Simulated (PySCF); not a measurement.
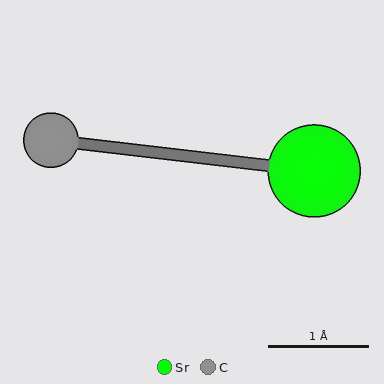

A diatomic species, drawn at its B3LYP/STO-3G (UKS) bond length. State: neutral, triplet. Singly occupied orbitals: π↑↑. Program: PySCF 2.14.0; non-relativistic.

Give the equilibrium distance, the harmonic wavenumber and the dissociation energy to ground-configuration atoms with B3LYP/STO-3G (UKS); CCSD(T)/STO-3G (ROHF); CCSD/STO-3G (ROHF); HF/STO-3G (ROHF); LDA/STO-3G (UKS); MP2/STO-3G (ROHF); PBE/STO-3G (UKS); PBE0/STO-3G (UKS); SCS-MP2/STO-3G (ROHF).

The species is CSr.

```csv
level,r_e (Å),ω_e (cm⁻¹),D_e (eV)
B3LYP/STO-3G (UKS),2.698,351,1.23
CCSD(T)/STO-3G (ROHF),2.709,342,0.57
CCSD/STO-3G (ROHF),2.719,335,0.55
HF/STO-3G (ROHF),2.984,227,0.31
LDA/STO-3G (UKS),2.621,405,1.79
MP2/STO-3G (ROHF),2.863,266,0.43
PBE/STO-3G (UKS),2.663,381,1.59
PBE0/STO-3G (UKS),2.663,374,1.33
SCS-MP2/STO-3G (ROHF),2.864,265,0.42
```

The determinant isn't a pure spin state (⟨S²⟩ up to 2.33).
